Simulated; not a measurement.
**Single-point calculation, with input and output: GaAs**

GaAs (slab, 4 atoms in the cell), computed with DFT PBE+D3(BJ), scalar-relativistic, plane waves, PAW, PAW set soft_1, no spin polarisation.

Figures and captions count atoms from 1; the log counts them from 0 in places.

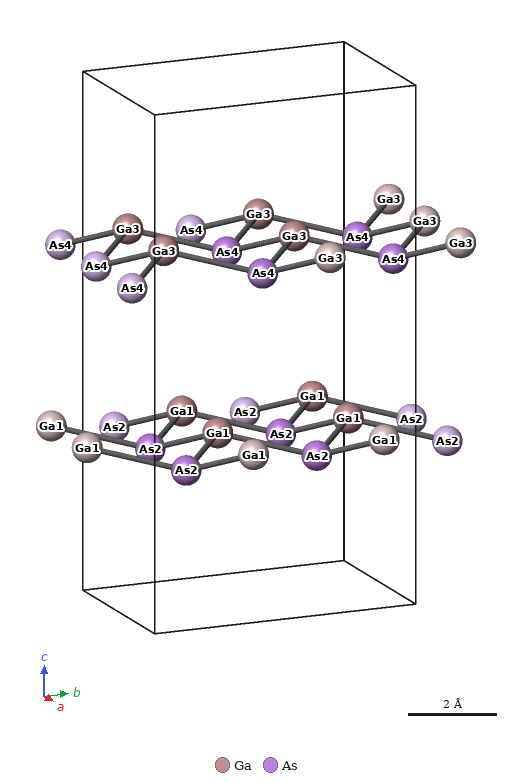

Figure 1. The structure as given in the input (ball-and-stick view of the 2 × 2 repeat of the cell, with the vacuum cut short, seen slightly off an axis; neighbours outside the cell are drawn fainter; atoms are numbered from 1 in the order of the input).

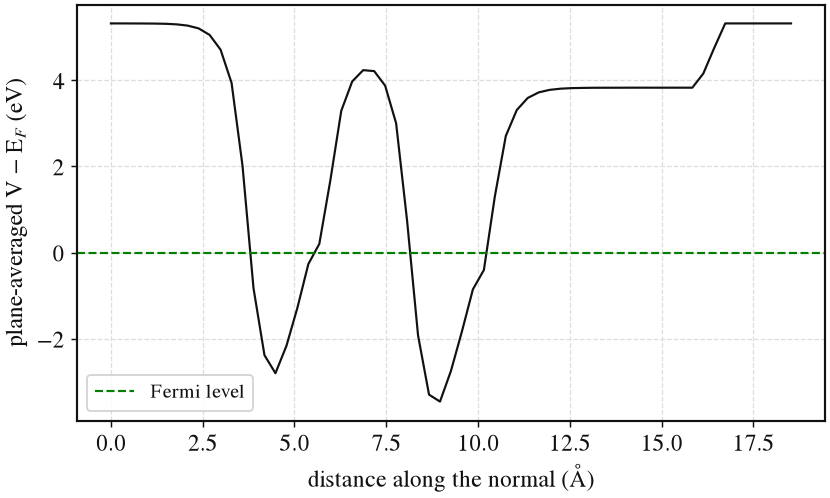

Figure 2. Plane average of the electrostatic potential energy of an electron across the cell, from the Fermi level. The vacuum level lies 3.83 eV above the Fermi level on the upper side and 5.32 eV on the lower.

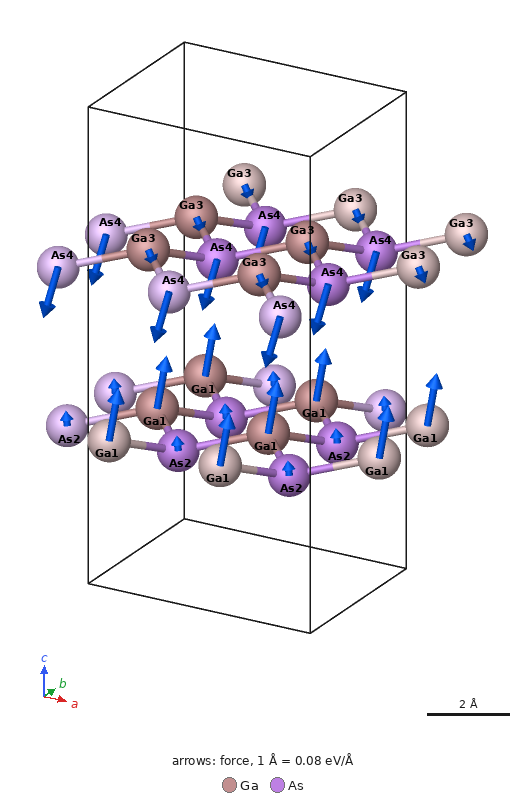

Figure 3. Forces on the atoms as blue arrows (ball-and-stick view of the 2 × 2 repeat of the cell, with the vacuum cut short, seen slightly off an axis; neighbours outside the cell are drawn fainter; atoms are numbered from 1 in the order of the input). The largest act on As4 (0.11 eV/Å); Ga1 (0.11 eV/Å); Ga3 (0.04 eV/Å). The geometry is not a stationary point of this energy.

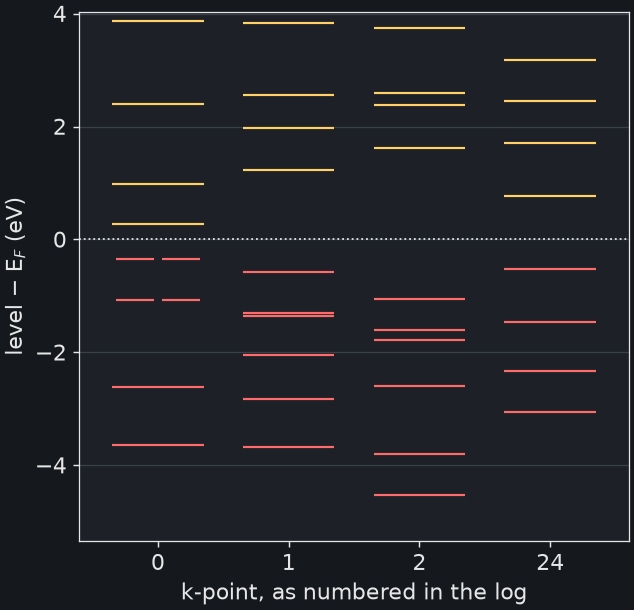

Figure 4. Kohn–Sham levels near the Fermi level (dotted) at the few k-points that the log prints; levels within 0.02 eV of each other stand side by side. Among these points the highest filled and lowest empty levels are 0.62 eV apart; the gap on the full mesh, 0.56 eV, has an edge at a point that isn't printed.

The input and output of the run follow.

Input:
```yaml
crystal:
  lattice:
    - [4.0241507487, 0.0, 0.0]
    - [-2.0120753743, 3.485016777, 0.0]
    - [0.0, 0.0, 18.6752064846]
  atoms:
    - { symbol: Ga, position: [0.3333333333, 0.6666666667, 0.2724255417] }
    - { symbol: As, position: [0.6666666667, 0.3333333333, 0.2409611912] }
    - { symbol: Ga, position: [0.4444444444, 1.2222222222, 0.5095101086] }
    - { symbol: As, position: [0.7777777778, 0.8888888889, 0.4780457581] }
basis:
  ecutwfc: 420
kpoints:
  mp_grid: { grid: [9, 9, 1] }
hamiltonian:
  xc: pbe
  pseudopotentials: { kind: paw, paw: { folder: soft_1 } }
  dispersion: d3bj
scf:
  occupations: { method: gaussian, width: 0.05 }
output:
  forces: true
  eigenvalues: true
efield:
  axis: 3
  dipole_correction: true
  ramp_width: 0.04
```

Launch command:
```bash
dft run input.yaml --threads 1 --pin off --max-ram 3072MiB --backend cpu --events-out ev --progress --plain --runs-dir out
```

The program's output:
```
Engine: dft, aarch64-unknown-linux-gnu
Pseudopotentials: kind: paw
Pseudopotential: Ga, paw, valence charge 13, recommended cutoff 420 eV (normal), [file]
Pseudopotential: As, paw, valence charge 15, recommended cutoff 420 eV (normal), [file]
Functional definition: PBE
  parameter kappa = 0.804
  parameter beta = 0.06672455060314922
  exchange = pbe_x(kappa = kappa, mu = beta*pi^2/3)
  correlation = pbe_c(beta = beta)
Crystal: 4 atoms, lattice volume = 261.905 Å³
Basis set: ecut = 420 eV, 5151 PW (Γ), exchange–correlation on 54×54×250 points (8 copies of the dense FFT grid, shifted against one another)
Bands: 34, of which v1, the nominal top of the filled ones, is band 28 counted from 1 (27 counted from 0)
Symmetry: 2 space group operations
Space group: Cm (ITA 8), of the structure as read, at distance tolerance 6.4e-5 Å
k-points: 25 of 81 (time reversal used)
Non-local potential: Ga, projectors of the file, l = 0: 2, l = 1: 2, l = 2: 3, l = 3: 1
Non-local potential: As, projectors of the file, l = 0: 2, l = 1: 2, l = 2: 3, l = 3: 1
PAW form: soft (Blöchl's): semilocal exchange-correlation on the pseudo side does not see the compensation charge
PAW one-centre angular grid: Ga, 590 points (default); XC on 64 Gauss nodes
PAW one-centre angular grid: As, 590 points (default); XC on 64 Gauss nodes
Initial density: superposition of atomic densities (neutral atoms: chi_scale 0, normalization atom)
Initial wavefunctions: pseudopotential atomic-orbital guess
Functional: x = pbe(κ = 0.804, μ = 0.2195149727645171), c = pbe(β = 0.06672455060314922)
SCF iter   1: F=—  HF=-17279.412765 eV  |F-HF|=—  |Δ(HF+E_count)|=         —  Δρ=2.33e-2  dr2=2.27e0  ethr=3.10e-3  p=0.000 e·Å  D=5.71e-6 V/Å  ΔV_dip=-0.00 eV  dr2_dipole=2.10e-1  V_vac-E_F(+/−)=5.96/5.96 eV  ⟨swp⟩=6.7  Hψ=3821  notcnv=0
efield: sawtooth ramp at fractional position 0.8552 (placed from the atoms, in the widest stretch of the axis that holds none; the zero of the levels goes with the place), width 0.0400; the density the first Hamiltonian is built on has a dipole p = 0.000 e·Å; the dipole correction subtracts the counter field D = 5.71e-6 V/Å, which shifts the + side's vacuum level by -0.00 eV against the − side's; the planar-averaged density in the ramp window peaks in size at 2.8e-6 e/Å³
preconditioner: auto → Resta (q_TF=auto, 2.110 Å⁻¹)  ε∞=2.0  [insulator: Δε(μ)=1.239 eV  Ē_g=13.654 eV  σ=0.050 eV  W_gap=1.00  n_scr=54 (ndim 8)  ℏωp=13.8 eV  f_vac=0.535  D(μ)=0.00/eV (n_scr^D=0)  ε∞_Penn≈2.0  vacuum switching on, ρ_ref=1.4e-2 e/Å³]
SCF iter   2: F=—  HF=-17278.969305 eV  |F-HF|=—  |Δ(HF+E_count)|=   4.43e-1  Δρ=1.17e-2  dr2=6.32e-1  ethr=3.10e-3  p=0.217 e·Å  D=1.50e-1 V/Å  ΔV_dip=-2.79 eV  dr2_dipole=2.24e-1  V_vac-E_F(+/−)=3.60/6.40 eV  ⟨swp⟩=3.8  Hψ=1639  notcnv=0  defer=39
preconditioner: auto → LDOS  [insulator: Δε(μ)=0.343 eV  Ē_g=13.916 eV  σ=0.050 eV  W_gap=0.50  n_scr=54 (ndim 8)  ℏωp=13.8 eV  f_vac=0.541  D(μ)=0.56/eV (n_scr^D=2)  ε∞_Penn≈2.0  β→1.0]
SCF iter   3: F=—  HF=-17278.863691 eV  |F-HF|=—  |Δ(HF+E_count)|=   1.06e-1  Δρ=3.49e-3  dr2=4.83e-2  ethr=1.13e-3  p=0.116 e·Å  D=8.02e-2 V/Å  ΔV_dip=-1.50 eV  dr2_dipole=1.93e-3  V_vac-E_F(+/−)=4.01/5.51 eV  ⟨swp⟩=3.8  Hψ=1824  notcnv=0  defer=39
SCF iter   4: F=—  HF=-17278.867222 eV  |F-HF|=—  |Δ(HF+E_count)|=   3.53e-3  Δρ=2.04e-3  dr2=4.96e-2  ethr=8.63e-5  p=0.123 e·Å  D=8.51e-2 V/Å  ΔV_dip=-1.59 eV  dr2_dipole=6.71e-4  V_vac-E_F(+/−)=3.72/5.31 eV  ⟨swp⟩=3.3  Hψ=1678  notcnv=0  defer=39
SCF iter   5: F=—  HF=-17278.859180 eV  |F-HF|=—  |Δ(HF+E_count)|=   8.04e-3  Δρ=8.76e-4  dr2=5.37e-3  ethr=8.63e-5  p=0.116 e·Å  D=8.05e-2 V/Å  ΔV_dip=-1.50 eV  dr2_dipole=5.31e-5  V_vac-E_F(+/−)=3.89/5.39 eV  ⟨swp⟩=2.8  Hψ=1101  notcnv=0  defer=39
SCF iter   6: F=—  HF=-17278.858182 eV  |F-HF|=—  |Δ(HF+E_count)|=   9.98e-4  Δρ=2.88e-4  dr2=5.63e-4  ethr=9.60e-6  p=0.117 e·Å  D=8.06e-2 V/Å  ΔV_dip=-1.50 eV  dr2_dipole=1.80e-5  V_vac-E_F(+/−)=3.84/5.35 eV  ⟨swp⟩=2.0  Hψ=935  notcnv=0  defer=39
SCF iter   7: F=—  HF=-17278.858126 eV  |F-HF|=—  |Δ(HF+E_count)|=   5.63e-5  Δρ=1.10e-4  dr2=3.54e-5  ethr=1.01e-6  p=0.116 e·Å  D=7.99e-2 V/Å  ΔV_dip=-1.49 eV  dr2_dipole=4.10e-7  V_vac-E_F(+/−)=3.83/5.33 eV  ⟨swp⟩=2.2  Hψ=1031  notcnv=0  defer=39
SCF iter   8: F=—  HF=-17278.858091 eV  |F-HF|=—  |Δ(HF+E_count)|=   3.48e-5  Δρ=1.61e-5  dr2=1.09e-6  ethr=6.32e-8  p=0.116 e·Å  D=7.99e-2 V/Å  ΔV_dip=-1.49 eV  dr2_dipole=2.71e-7  V_vac-E_F(+/−)=3.83/5.32 eV  ⟨swp⟩=2.0  Hψ=1305  notcnv=0  defer=39
SCF iter   9: F=-17278.858092 eV  HF=-17278.858091 eV  |F-HF|=7.14e-8  |Δ(HF+E_count)|=   4.11e-7  Δρ=4.88e-6  dr2=5.97e-8  ethr=1.79e-10  p=0.115 e·Å  D=7.98e-2 V/Å  ΔV_dip=-1.49 eV  dr2_dipole=6.64e-9  V_vac-E_F(+/−)=3.83/5.32 eV  ⟨swp⟩=12.3  Hψ=4466  notcnv=0
SCF 1 converged in 9 iterations: F = -17278.858092 eV  dr2 = 5.97e-8
  greatest PAW one-centre occupation: 0.999 electrons in one spin orbital (limit 2), on the As atom at site 3 (counted from 0), in its partial waves of l = 2
SCF converged after 9 iterations
Free energy (F): -17278.858092 eV
Harris-Foulkes:  -17278.858091 eV  (|F-HF|=7.14e-8)
Internal energy: -17278.858092 eV  (E = F + TS)
E sigma→0 (E₀):  -17278.858092 eV
Fermi energy:    -0.246248 eV
Dipole field:    D = 0.079890 V/Å  (p = 0.115632 e·Å, saw-weighted, corrected)
Work function:   Φ+ = 3.8283 eV   Φ− = 5.3202 eV
Levels:          The Fermi level and band energies are counted from a zero that moves with the ramp; work functions are not
--- Per-component energies (eV) ---
  E_band       = -1094.450801
  E_kinetic    = 414.968492
  E_local      = -29778.951224  (includes V_loc(G=0)·N_el)
  E_nonlocal   = -975.789237
  E_hartree    = 15265.454173
  E_xc         = -265.451039
  E_vxc        = -256.338181  (∫ρ·V_xc dr)
  E_paw        = -8004.736156  (= ΣΔE_a)
  E_vpaw       = -1029.343997  (= ΣTr[D̂ρ^β])
  E_aug_tail   = -0.000437  (compensation charges beyond the density's cutoff)
  E_efield     = 0.004619  (sawtooth field / dipole correction)
  E_vefield    = 0.103125  (∫n·V_field dr)
  E_ewald      = 6066.347571
  E_disp       = -0.704853  (pairwise vdW)
  E_smearing   = -0.000000  (= −TS)
  E_closure    = 0.000000  (closes the sum)
  Σ components = -17278.858092   (vs F -17278.858092, Δ=0.00e0)
--- Forces (eV/Å), atoms counted from 1 ---
  atom   1  Ga     0.01680086     0.00969998     0.10751272
  atom   2  As    -0.00261954    -0.00151239     0.03019303
  atom   3  Ga     0.01249468     0.00721381    -0.03266548
  atom   4  As    -0.02667744    -0.01540223    -0.10507114
  max |Σ_I F_I| component: 3.09e-5 eV/Å
--- Band table (eV; the first three rows and the last of 25) ---
  k-point 0: bands = ["-35.7390", "-35.7389", "-35.7043", "-35.7041", "-35.7010", "-35.0095", "-35.0094", "-34.9735", "-34.9727", "-34.9692", "-15.6650", "-15.5654", "-15.5653", "-15.5057", "-15.5050", "-14.9405", "-14.8413", "-14.8409", "-14.7815", "-14.7813", "-12.3630", "-11.6283", "-3.8948", "-2.8548", "-1.3208", "-1.3160", "-0.5897", "-0.5876", "0.0323", "0.7282", "2.1584", "3.6236", "3.8307", "3.8410"]
  k-point 1: bands = ["-35.7390", "-35.7388", "-35.7043", "-35.7042", "-35.7009", "-35.0095", "-35.0093", "-34.9735", "-34.9727", "-34.9691", "-15.6612", "-15.5691", "-15.5643", "-15.5069", "-15.5023", "-14.9367", "-14.8449", "-14.8400", "-14.7831", "-14.7783", "-12.2469", "-11.5124", "-3.9284", "-3.0715", "-2.3000", "-1.6088", "-1.5474", "-0.8204", "0.9879", "1.7316", "2.3179", "3.5790", "3.7945", "4.2591"]
  k-point 2: bands = ["-35.7391", "-35.7384", "-35.7044", "-35.7042", "-35.7007", "-35.0096", "-35.0090", "-34.9735", "-34.9728", "-34.9689", "-15.6533", "-15.5772", "-15.5624", "-15.5111", "-15.4935", "-14.9288", "-14.8530", "-14.8380", "-14.7873", "-14.7695", "-11.9138", "-11.1798", "-4.7680", "-4.0576", "-2.8504", "-2.0307", "-1.8590", "-1.2993", "1.3700", "2.1356", "2.3466", "3.4936", "4.0758", "4.7528"]
  k-point 24: bands = ["-35.7392", "-35.7378", "-35.7045", "-35.7043", "-35.7002", "-35.0097", "-35.0084", "-34.9738", "-34.9727", "-34.9684", "-15.6434", "-15.5867", "-15.5617", "-15.5190", "-15.4745", "-14.9195", "-14.8622", "-14.8376", "-14.7944", "-14.7508", "-10.8719", "-10.1402", "-7.1173", "-6.3832", "-3.3039", "-2.5791", "-1.7048", "-0.7707", "0.5297", "1.4655", "2.1988", "2.9409", "5.0551", "5.8410"]
```

Results in brief:

| quantity | value |
| --- | --- |
| outcome | converged |
| electrons treated | 56 |
| free energy | −17278.8581 eV |
| work function, top face | 3.83 eV |
| work function, bottom face | 5.32 eV |
| Fermi energy | −0.246 eV |
| gap on the k-point mesh | 0.56 eV |
| work function (upper face) | 3.83 eV |
| largest force (length of the vector) | 0.109 eV/Å |
| hardware | 1 thread of Arm Neoverse V2, 24 GiB of memory available, shared host |
| wall time | 23 s |
| peak memory | 0.49 GiB |
